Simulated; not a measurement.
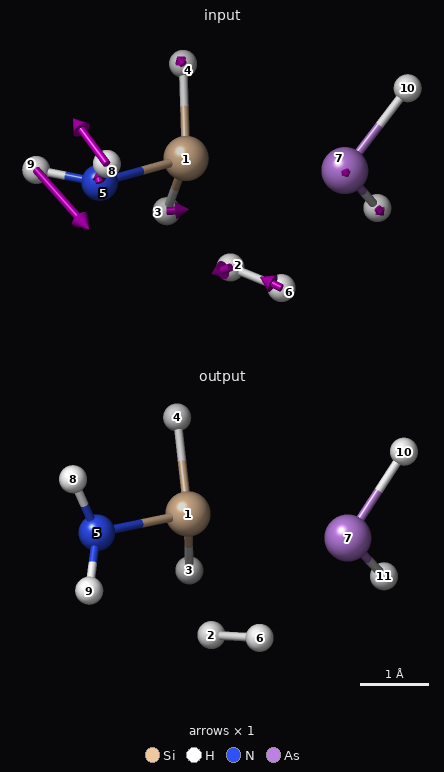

The structure of SiAsNH$_{8}$ before (top) and after (bottom) a constrained relaxation, at one scale. The purple arrows give the displacements, at their true length.

Style: ball-and-stick. Shown at a tilt.

The reaction that was planned forms Si1–As7, H2–H6 and breaks Si1–H2, H6–As7 (atoms numbered from 1 in input order).

Computed with an electronic-structure code, RKS PBE0-D4/def2-SVP.

The input:
```yaml
crystal:
  periodic: [false, false, false]
  atoms:
    - {symbol: Si, position_ang: [-0.782900, 0.034500, -0.287200]}
    - {symbol: H, position_ang: [0.597400, -1.173300, 0.129500]}
    - {symbol: H, position_ang: [-1.312600, -1.055700, -1.132300]}
    - {symbol: H, position_ang: [-1.480700, 1.242100, -0.794600]}
    - {symbol: N, position_ang: [-1.251500, -0.354700, 1.334500]}
    - {symbol: H, position_ang: [1.565700, -1.159700, 0.238000]}
    - {symbol: As, position_ang: [1.809600, 0.723700, -0.341000]}
    - {symbol: H, position_ang: [-0.824900, 0.155000, 2.092800]}
    - {symbol: H, position_ang: [-2.232600, -0.473200, 1.526000]}
    - {symbol: H, position_ang: [2.095600, 2.048300, -1.108400]}
    - {symbol: H, position_ang: [1.816800, 0.013100, -1.657300]}
basis:
  gaussian: {orbitals: def2-SVP}
hamiltonian: {xc: pbe0, dispersion: d4}
relax: {f_tol: 0.08, max_steps: 120, escape_saddle: false, constraints: [{distance: [0, 6]}, {distance: [1, 5]}, {distance: [0, 1]}, {distance: [5, 6]}]}
```

Summarise the run.

Answer. The optimiser took 21 steps. The largest move after the best rigid fit is that of H9, 1.42 Å. Largest moves by element: H 1.42 Å, N 0.17 Å, As 0.11 Å, Si 0.09 Å. Near-neighbour distances that change, for instance: H2–As7 2.300 → 2.608 Å, As7–H11 1.496 → 1.526 Å, As7–H10 1.557 → 1.537 Å, Si1–H4 1.484 → 1.501 Å. Bond angles that change, for instance: H3–Si1–N5 105.8° → 114.3°, H4–Si1–N5 112.1° → 103.6°, H10–As7–H11 88.3° → 92.8°. The run took about 120 core-seconds on a shared host.
